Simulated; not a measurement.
# Simulated STM of ZrSi2N4, 3 layers, AA'

What would an STM show on ZrSi2N4, 3 layers, AA' at several biases?

Method: plane-wave DFT, LDA, built-in PAW, in the first sound run; inputs show where later runs differ.

### Step 1. Set-up

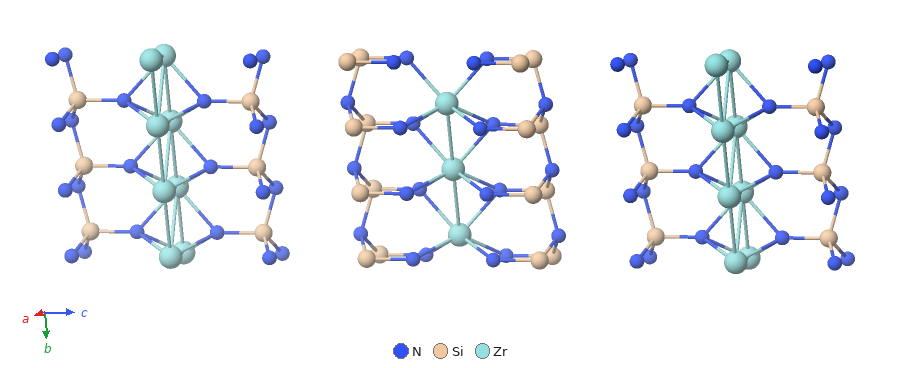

Start, viewed from the side, with the c axis across the page; nitrogen blue, silicon light orange, zirconium light teal. 1×3×1 cells are drawn. Bonds to atoms that aren't drawn are left out. Some periodic images of atoms are drawn too.

The cell holds 21 atoms: 12 N, 6 Si and 3 Zr. Cell: a = 2.920 Å, b = 2.920 Å, c = 88.592 Å, α = 90.0°, β = 90.0°, γ = 120.0°. Vacuum lies along c.

Structure file:

```cif
data_structure
_symmetry_space_group_name_H-M 'P 1'
_symmetry_Int_Tables_number 1
_cell_length_a 2.9200
_cell_length_b 2.9200
_cell_length_c 88.5925
_cell_angle_alpha 90.000
_cell_angle_beta 90.000
_cell_angle_gamma 120.000
_cell_volume 654.17
loop_
_atom_site_label
_atom_site_type_symbol
_atom_site_fract_x
_atom_site_fract_y
_atom_site_fract_z
_atom_site_occupancy
N1 N 0.00000 0.00000 0.33750 1
Si2 Si 0.33333 0.66667 0.34280 1
N3 N 0.33333 0.66667 0.36255 1
Zr4 Zr 0.00000 0.00000 0.37963 1
N5 N 0.33333 0.66667 0.39670 1
Si6 Si 0.33333 0.66667 0.41645 1
N7 N 0.00000 0.00000 0.42175 1
N8 N 0.33333 0.66667 0.45787 1
Si9 Si 0.00000 0.00000 0.46317 1
N10 N 0.00000 0.00000 0.48293 1
Zr11 Zr 0.33333 0.66667 0.50000 1
N12 N 0.00000 0.00000 0.51707 1
Si13 Si 0.00000 0.00000 0.53683 1
N14 N 0.33333 0.66667 0.54213 1
N15 N 0.00000 0.00000 0.57825 1
Si16 Si 0.33333 0.66667 0.58355 1
N17 N 0.33333 0.66667 0.60330 1
Zr18 Zr 0.00000 0.00000 0.62037 1
N19 N 0.33333 0.66667 0.63745 1
Si20 Si 0.33333 0.66667 0.65720 1
N21 N 0.00000 0.00000 0.66250 1
```

### Step 2. Relaxation

The starting cell is a guess, so the in-plane lattice and the atoms are relaxed first, with the slab cut off from its images along the normal.

Contents of input.yaml:

```yaml
crystal:
  lattice:
    - [2.92, 0.0, 0.0]
    - [-1.46, 2.5287941791, 0.0]
    - [0.0, 0.0, 88.5924572804]
  atoms:
    - { symbol: "N", position: [0.0, 0.0, 0.3375005155] }
    - { symbol: Si, position: [0.3333333333, 0.6666666667, 0.3427992993] }
    - { symbol: "N", position: [0.3333333333, 0.6666666667, 0.3625526739] }
    - { symbol: Zr, position: [0.0, 0.0, 0.3796268582] }
    - { symbol: "N", position: [0.3333333333, 0.6666666667, 0.3967010423] }
    - { symbol: Si, position: [0.3333333333, 0.6666666667, 0.416454417] }
    - { symbol: "N", position: [0.0, 0.0, 0.4217532008] }
    - { symbol: "N", position: [0.3333333333, 0.6666666667, 0.4578736573] }
    - { symbol: Si, position: [0.0, 0.0, 0.4631724412] }
    - { symbol: "N", position: [0.0, 0.0, 0.4829258158] }
    - { symbol: Zr, position: [0.3333333333, 0.6666666667, 0.5] }
    - { symbol: "N", position: [0.0, 0.0, 0.5170741842] }
    - { symbol: Si, position: [0.0, 0.0, 0.5368275588] }
    - { symbol: "N", position: [0.3333333333, 0.6666666667, 0.5421263427] }
    - { symbol: "N", position: [0.0, 0.0, 0.5782467992] }
    - { symbol: Si, position: [0.3333333333, 0.6666666667, 0.583545583] }
    - { symbol: "N", position: [0.3333333333, 0.6666666667, 0.6032989577] }
    - { symbol: Zr, position: [0.0, 0.0, 0.6203731418] }
    - { symbol: "N", position: [0.3333333333, 0.6666666667, 0.6374473261] }
    - { symbol: Si, position: [0.3333333333, 0.6666666667, 0.6572007007] }
    - { symbol: "N", position: [0.0, 0.0, 0.6624994845] }
  periodic: [true, true, false]
kpoints:
  mp_grid: { grid: [11, 11, 1] }
hamiltonian:
  xc: lda
scf:
  occupations: { method: fermi_dirac, width: 0.05 }
  convergence: { dr2_threshold: 1.0e-09 }
relax:
  f_tol: 0.015
  max_steps: 90
  cell: {}
output:
  write_potential: true
  write_density: true
  volumetric_format: npy
```

The run is started by

```console
$ dft run input.yaml --threads 4 --pin off --max-ram 12288MiB --backend cpu --events-out ev --progress --plain --runs-dir out
```

Numbers of over 12 decimals in the logs are rounded to 6 here.

What it wrote:

```text
Warning: relax.cell: scf.convergence.dr2_threshold = 1e-9 eV is looser than the 1.39548352538e-10 eV advised for a relaxation that steers and ends on the stress (1e-10 eV for each atom of the cell: 21, times the square of relax.cell.stress_2d_tol = 0.05 N/m over 38.8 Å (the atoms' height at the walk's start and 5 Å past either face), 1.289e-2 GPa, over a crystal's default 0.05). What an SCF threshold leaves in a stress goes as its square root, and in the free energy as the threshold itself, and one threshold admits the most on a small cell: [figures from the program's tests cut] Set scf.convergence.dr2_threshold to 1.39548352538e-10 eV or tighter. [rest of the remark cut]
Engine: dft, aarch64-unknown-linux-gnu
Pseudopotentials: kind: paw
Pseudopotential: N, paw, valence charge 5, recommended cutoff 420 eV (normal), N.paw
Pseudopotential: Si, paw, valence charge 4, recommended cutoff 420 eV (normal), Si.paw
Pseudopotential: Zr, paw, valence charge 12, recommended cutoff 420 eV (normal), Zr.paw
Functional definition: SPW92
  exchange = slater_x
  correlation = pw_c
Crystal: 21 atoms, lattice volume = 654.174 Å³
Basis set: ecut = 420 eV, 12681 PW (Γ)
Bands: 81, of which v1, the nominal top of the filled ones, is band 60 counted from 1 (59 counted from 0)
Symmetry: 12 space group operations
Space group: P-6m2 (ITA 187), of the structure as read, at distance tolerance 8.7e-5 Å
k-points: 16 of 121 (time reversal used)
Non-local potential: N, projectors of the file, l = 0: 2, l = 1: 2, l = 2: 1
Non-local potential: Si, projectors of the file, l = 0: 2, l = 1: 2, l = 2: 2
Non-local potential: Zr, projectors of the file, l = 0: 3, l = 1: 2, l = 2: 2, l = 3: 2
PAW form: soft (Blöchl's): semilocal exchange-correlation on the pseudo side does not see the compensation charge
PAW frozen core: N, regenerated for the run's functional, and the local potential with it (the file was generated under x = pbe(κ = 0.804, μ = 0.219515), c = pbe(β = 0.066725))
PAW frozen core: Si, regenerated for the run's functional, and the local potential with it (the file was generated under x = pbe(κ = 0.804, μ = 0.219515), c = pbe(β = 0.066725))
PAW frozen core: Zr, regenerated for the run's functional, and the local potential with it (the file was generated under x = pbe(κ = 0.804, μ = 0.219515), c = pbe(β = 0.066725))
PAW one-centre angular grid: N, 110 points (default); XC on 64 Gauss nodes
PAW one-centre angular grid: Si, 110 points (default); XC on 64 Gauss nodes
PAW one-centre angular grid: Zr, 590 points (default); XC on 64 Gauss nodes
Initial density: superposition of atomic densities (neutral atoms: chi_scale 0, normalization atom), corrected by the library's trained network
Initial wavefunctions: pseudopotential atomic-orbital guess
Functional: x = slater, c = lda
SCF iter   1: F=—  HF=-20390.438889 eV  |F-HF|=—  |Δ(HF+E_count)|=         —  Δρ=7.09e-3  dr2=4.77e-1  ethr=1.77e-3  ⟨swp⟩=10.8  Hψ=9500  notcnv=0  defer=146
preconditioner: auto → LDOS  [metal: Δε(μ)=0.049 eV  Ē_g=11.190 eV  σ=0.050 eV  W_gap=0.23  n_scr=56 (ndim 8)  ℏωp=14.2 eV  f_vac=0.637  D(μ)=3.00/eV (n_scr^D=24)  β→1.0]
SCF iter   2: F=—  HF=-20390.488585 eV  |F-HF|=—  |Δ(HF+E_count)|=   4.97e-2  Δρ=7.68e-3  dr2=5.97e-1  ethr=3.98e-4  ⟨swp⟩=4.5  Hψ=3343  notcnv=0  defer=177
SCF iter   3: F=—  HF=-20390.371022 eV  |F-HF|=—  |Δ(HF+E_count)|=   1.18e-1  Δρ=1.44e-3  dr2=1.53e-2  ethr=3.98e-4  ⟨swp⟩=2.9  Hψ=2195  notcnv=0  defer=177
SCF iter   4: F=—  HF=-20390.366927 eV  |F-HF|=—  |Δ(HF+E_count)|=   4.09e-3  Δρ=2.83e-4  dr2=5.32e-4  ethr=1.28e-5  ⟨swp⟩=4.1  Hψ=3491  notcnv=0  defer=177
SCF iter   5: F=—  HF=-20390.367016 eV  |F-HF|=—  |Δ(HF+E_count)|=   8.87e-5  Δρ=1.10e-4  dr2=8.58e-5  ethr=4.43e-7  ⟨swp⟩=3.1  Hψ=2769  notcnv=0  defer=177
SCF iter   6: F=—  HF=-20390.367045 eV  |F-HF|=—  |Δ(HF+E_count)|=   2.87e-5  Δρ=3.79e-5  dr2=8.99e-6  ethr=7.15e-8  ⟨swp⟩=2.9  Hψ=2289  notcnv=0  defer=177
SCF iter   7: F=—  HF=-20390.367185 eV  |F-HF|=—  |Δ(HF+E_count)|=   1.40e-4  Δρ=1.74e-5  dr2=2.91e-6  ethr=7.49e-9  ⟨swp⟩=4.0  Hψ=2973  notcnv=0  defer=177
SCF iter   8: F=—  HF=-20390.367185 eV  |F-HF|=—  |Δ(HF+E_count)|=   3.25e-7  Δρ=4.05e-6  dr2=1.60e-7  ethr=2.43e-9  ⟨swp⟩=2.7  Hψ=2151  notcnv=0  defer=177
SCF iter   9: F=—  HF=-20390.367185 eV  |F-HF|=—  |Δ(HF+E_count)|=   1.09e-7  Δρ=1.40e-6  dr2=1.55e-8  ethr=1.34e-10  ⟨swp⟩=3.9  Hψ=2974  notcnv=0  defer=177
SCF iter  10: F=—  HF=-20390.367186 eV  |F-HF|=—  |Δ(HF+E_count)|=   2.78e-8  Δρ=4.63e-7  dr2=2.33e-9  ethr=1.30e-11  ⟨swp⟩=3.5  Hψ=2965  notcnv=0  defer=177
SCF iter  11: F=-20390.367186 eV  HF=-20390.367186 eV  |F-HF|=1.05e-9  |Δ(HF+E_count)|=  5.97e-10  Δρ=1.54e-7  dr2=2.42e-10  ethr=1.00e-12  ⟨swp⟩=12.6  Hψ=10647  notcnv=0
SCF 1 converged in 11 iterations: F = -20390.367186 eV  dr2 = 2.42e-10
  greatest PAW one-centre occupation: 0.997 electrons in one spin orbital (limit 2), on the Zr atom at site 10 (counted from 0), in its partial waves of l = 0
relax step   1: F+E_penalty+E_count = -20390.36718551 eV  Δ(F+E_penalty+E_count) = +0.000e0 eV  max|allowed force component| = 3.473e0 eV/Å  Δτ_max = 0.0000 Å  P = +31.624 N/m  Ω = 654.174 Å³  fix = [c, alpha, beta]  reactions: c +0.000 N/m  (11 SCF iters, accepted)
Crystal: 21 atoms, lattice volume = 668.342 Å³
Basis set: ecut = 420 eV, 12837 PW (Γ)
Initial density: handed on by an earlier stage of this run
Initial wavefunctions: those handed on with the density
SCF iter   1: F=—  HF=-20395.015568 eV  |F-HF|=—  |Δ(HF+E_count)|=         —  Δρ=2.11e-2  dr2=3.88e0  ethr=3.10e-3  ⟨swp⟩=8.2  Hψ=6244  notcnv=0  defer=90
preconditioner: auto → Resta (q_TF=auto, 2.049 Å⁻¹)  ε∞=2.5  [insulator: Δε(μ)=0.841 eV  Ē_g=11.630 eV  σ=0.050 eV  W_gap=1.00  n_scr=56 (ndim 8)  ℏωp=14.1 eV  f_vac=0.647  D(μ)=0.00/eV (n_scr^D=0)  ε∞_Penn≈2.5  vacuum switching on, ρ_ref=9.8e-3 e/Å³]
SCF iter   2: F=—  HF=-20394.140333 eV  |F-HF|=—  |Δ(HF+E_count)|=   8.75e-1  Δρ=9.02e-3  dr2=6.33e-1  ethr=3.10e-3  ⟨swp⟩=3.9  Hψ=2739  notcnv=0  defer=171
SCF iter   3: F=—  HF=-20394.028986 eV  |F-HF|=—  |Δ(HF+E_count)|=   1.11e-1  Δρ=5.15e-3  dr2=1.39e-1  ethr=5.28e-4  ⟨swp⟩=4.4  Hψ=3033  notcnv=0  defer=179
SCF iter   4: F=—  HF=-20394.009097 eV  |F-HF|=—  |Δ(HF+E_count)|=   1.99e-2  Δρ=2.06e-3  dr2=2.71e-2  ethr=1.16e-4  ⟨swp⟩=3.1  Hψ=2738  notcnv=0  defer=176
SCF iter   5: F=—  HF=-20394.004768 eV  |F-HF|=—  |Δ(HF+E_count)|=   4.33e-3  Δρ=7.20e-4  dr2=2.44e-3  ethr=2.25e-5  ⟨swp⟩=2.9  Hψ=2479  notcnv=0  defer=176
[...]
iter 1 solved again at ethr=2.40e-7 eV; its pass at ethr=3.10e-3 eV (dr2=2.88e-4 eV) is discarded
SCF iter   1: F=—  HF=-20394.803386 eV  |F-HF|=—  |Δ(HF+E_count)|=         —  Δρ=9.24e-6  dr2=9.05e-8  ethr=2.40e-7  ⟨swp⟩=7.7  Hψ=17025  notcnv=0  defer=1
eigensolver tolerance schedule: the retry pair's looser diagonalisation over-reported the residual by 3180.00 of it (diagonalisation noise at 0.33 of the residual, at the tolerance the schedule requests for it); recorded, not acted on — ethr = c·dr2/N_el stays at c = 1.0e-1
preconditioner: auto → Resta (q_TF=auto, 2.035 Å⁻¹)  ε∞=2.4  [insulator: Δε(μ)=1.205 eV  Ē_g=11.715 eV  σ=0.050 eV  W_gap=1.00  n_scr=56 (ndim 8)  ℏωp=13.8 eV  f_vac=0.670  D(μ)=0.00/eV (n_scr^D=0)  ε∞_Penn≈2.4  vacuum switching on, ρ_ref=1.0e-2 e/Å³]
SCF iter   2: F=—  HF=-20394.803536 eV  |F-HF|=—  |Δ(HF+E_count)|=   1.50e-4  Δρ=4.45e-6  dr2=2.45e-8  ethr=7.55e-11  ⟨swp⟩=5.9  Hψ=5104  notcnv=0
SCF iter   3: F=—  HF=-20394.803544 eV  |F-HF|=—  |Δ(HF+E_count)|=   8.14e-6  Δρ=1.95e-6  dr2=4.93e-9  ethr=2.04e-11  ⟨swp⟩=3.4  Hψ=2432  notcnv=0
SCF iter   4: F=—  HF=-20394.803548 eV  |F-HF|=—  |Δ(HF+E_count)|=   3.54e-6  Δρ=6.36e-7  dr2=1.21e-8  ethr=4.11e-12  ⟨swp⟩=3.1  Hψ=2556  notcnv=0
SCF iter   5: F=-20394.803548 eV  HF=-20394.803548 eV  |F-HF|=3.97e-9  |Δ(HF+E_count)|=   6.11e-8  Δρ=1.76e-7  dr2=6.10e-10  ethr=1.00e-12  ⟨swp⟩=21.9  Hψ=13658  notcnv=0
SCF 17 converged in 5 iterations: F = -20394.803548 eV  dr2 = 6.10e-10
relax step  17: F+E_penalty+E_count = -20394.80354807 eV  Δ(F+E_penalty+E_count) = -1.932e-3 eV  max|allowed force component| = 2.523e-3 eV/Å  Δτ_max = 0.0000 Å  P = +0.033 N/m  Ω = 696.142 Å³  fix = [c, alpha, beta]  reactions: c +0.000 N/m  stress off target by 3.27e-2 N/m on what of the cell is left free  SCF on the basis re-selected at this cell (its energy is not comparable with the rows above)  (5 SCF iters)
basis re-selected at this cell: Δ(F+E_penalty+E_count) = -1.932e-3 eV, ΔP = +0.017 N/m vs the last step (what re-selecting the basis moved, of the pressure what is left beyond the Pulay correction that the steps carried, after the strain that the cell walked since its last selection, with what the two solves' SCF thresholds leave and, on support functions, any second-order correction that the steps lacked; it is no m [...]
WARN: The output density's exchange-correlation potential varies sharply where the density is thin. Do not read a vacuum level from v_tot or v_xc, or from such a field of the output density. On a cell that repeats whose density bears no net charge and no dipole along the vacuum's axis use v_es (v_loc + v_h of the components); under efield.dipole_correction with no amplitude use v_es + v_field, which holds any externa [...]
SCF converged after 5 iterations
Free energy (F): -20394.803548 eV
Harris-Foulkes:  -20394.803548 eV  (|F-HF|=3.97e-9)
Internal energy: -20394.803545 eV  (E = F + TS)
E sigma→0 (E₀):  -20394.803547 eV
Entropy (-TS):   -0.000003 eV (-0.000 meV/atom)
Fermi energy:    -5.866450 eV
--- Per-component energies (eV) ---
  E_band       = -2146.806239
  E_kinetic    = 2886.087741
  E_local      = -2132340.079292  (includes V_loc(G=0)·N_el)
  E_nonlocal   = 955.817419
  E_hartree    = 1064328.393502
  E_xc         = -1544.537903
  E_vxc        = -1794.359193  (∫ρ·V_xc dr)
  E_paw        = -12883.644979  (= ΣΔE_a)
  E_vpaw       = -511.081218  (= ΣTr[D̂ρ^β])
  E_aug_tail   = 0.001227  (compensation charges beyond the density's cutoff)
  E_ewald      = 1058200.581025
  E_core_change = 2.577716  (= ΣΔE_core)
  E_smearing   = -0.000003  (= −TS)
  E_closure    = -0.000000  (closes the sum)
  Σ components = -20394.803548   (vs F -20394.803548, Δ=0.00e0)
--- Forces (eV/Å), atoms counted from 1 ---
  atom   1  N      0.00000000    -0.00000000    -0.00000570
  atom   2  Si     0.00000000     0.00000000     0.00077742
  atom   3  N      0.00000000    -0.00000000    -0.00252308
  atom   4  Zr    -0.00000000    -0.00000000     0.00000238
  atom   5  N      0.00000000    -0.00000000     0.00185490
  atom   6  Si     0.00000000     0.00000000     0.00055735
  atom   7  N     -0.00000000    -0.00000000    -0.00074733
  atom   8  N      0.00000000     0.00000000     0.00085092
  atom   9  Si     0.00000000    -0.00000000    -0.00104194
  atom  10  N     -0.00000000     0.00000000    -0.00155807
  atom  11  Zr     0.00000000     0.00000000     0.00000000
  atom  12  N     -0.00000000     0.00000000     0.00155807
  atom  13  Si     0.00000000    -0.00000000     0.00104194
  atom  14  N      0.00000000     0.00000000    -0.00085092
  atom  15  N     -0.00000000    -0.00000000     0.00074733
  atom  16  Si     0.00000000     0.00000000    -0.00055735
  atom  17  N      0.00000000    -0.00000000    -0.00185490
  atom  18  Zr    -0.00000000    -0.00000000    -0.00000238
  atom  19  N      0.00000000    -0.00000000     0.00252308
  atom  20  Si     0.00000000     0.00000000    -0.00077742
  atom  21  N      0.00000000    -0.00000000     0.00000570
  max |Σ_I F_I| component: 6.48e-16 eV/Å
--- 2D stress c σ (N/m, compression-positive) ---
        0.032725      -0.000000       0.000000
       -0.000000       0.032725       0.000000
        0.000000       0.000000       0.000000
  P = ½ c Tr σ = 0.0327 N/m
--- Band table (eV; the first three rows and the last of 16) ---
  k-point 0: bands = [... 56 lower, -7.5253, -7.5253, -7.2090, -6.8412, -4.3070, -4.2686, -4.2249, -2.3155, ... 17 higher]
  k-point 1: bands = [... 56 lower, -7.5691, -7.4155, -7.1532, -6.8615, -4.3024, -4.2869, -4.2769, -2.3201, ... 17 higher]
  k-point 2: bands = [... 56 lower, -7.7072, -7.4791, -7.2042, -6.9806, -4.7110, -4.7029, -4.7020, -2.2492, ... 17 higher]
  k-point 15: bands = [... 56 lower, -7.2386, -6.5742, -6.4767, -6.4378, -4.6749, -4.6698, -4.6697, -1.6386, ... 17 higher]
  the weakly bound empty levels are not read free of the cell's end (no_gap_told)
--- Relaxed structure (15 steps of the walk, 15 accepted, 2 SCFs on fresh bases) ---
  F+E_penalty+E_count = -20394.80354807 eV   max|allowed force component| = 2.523e-3 eV/Å   (the final SCF, on the basis selected at the relaxed cell)
  cell:  # Å, volume = 696.1418 Å³
    - [3.012210, 5.118658166232025e-18, 0]
    - [-1.506105, 2.608650, 0]
    - [0, 0, 88.5924572804]
  atoms:
    - { symbol: N, position: [1.1953951192966228e-18, -1.6573624137598783e-17, 0.354205] }
    - { symbol: Si, position: [0.333333, 0.666667, 0.359400] }
    - { symbol: N, position: [0.333333, 0.666667, 0.378866] }
    - { symbol: Zr, position: [3.085904105507266e-18, -1.65736241375988e-17, 0.392964] }
    - { symbol: N, position: [0.333333, 0.666667, 0.407068] }
    - { symbol: Si, position: [0.333333, 0.666667, 0.426523] }
    - { symbol: N, position: [5.031975447761544e-18, -1.65736241375988e-17, 0.431624] }
    - { symbol: N, position: [0.333333, 0.666667, 0.461339] }
    - { symbol: Si, position: [8.738681467509884e-18, -1.657362413759837e-17, 0.466441] }
    - { symbol: N, position: [8.905884369808332e-18, -1.6573624137598355e-17, 0.485896] }
    - { symbol: Zr, position: [0.333333, 0.666667, 0.500000] }
    - { symbol: N, position: [1.2241220860838132e-17, -1.6573624137598373e-17, 0.514104] }
    - { symbol: Si, position: [1.2408423763136648e-17, -1.6573624137598382e-17, 0.533559] }
    - { symbol: N, position: [0.333333, 0.666667, 0.538661] }
    - { symbol: N, position: [1.6115129782886736e-17, -1.6573624137598795e-17, 0.568376] }
    - { symbol: Si, position: [0.333333, 0.666667, 0.573477] }
    - { symbol: N, position: [0.333333, 0.666667, 0.592932] }
    - { symbol: Zr, position: [1.8061201125140908e-17, -1.6573624137598792e-17, 0.607036] }
    - { symbol: N, position: [0.333333, 0.666667, 0.621134] }
    - { symbol: Si, position: [0.333333, 0.666667, 0.640600] }
    - { symbol: N, position: [1.9951710111351602e-17, -1.6573624137598774e-17, 0.645795] }
```

Wall time 10 min (4 threads of Arm Neoverse V2, shared host); peak memory 2 GiB; 40 min of CPU time.

[end of part 1 of 4]

[Logs are printed without paths, hosts, clocks, repeated set-up lines and the standing remarks that a program may print on its own settings, such as how far it seeks lower states.]

[Hosts, paths, dates, database ids (printed as entryN), source tags and the programs' standing remarks are cut or masked in the printed files.]
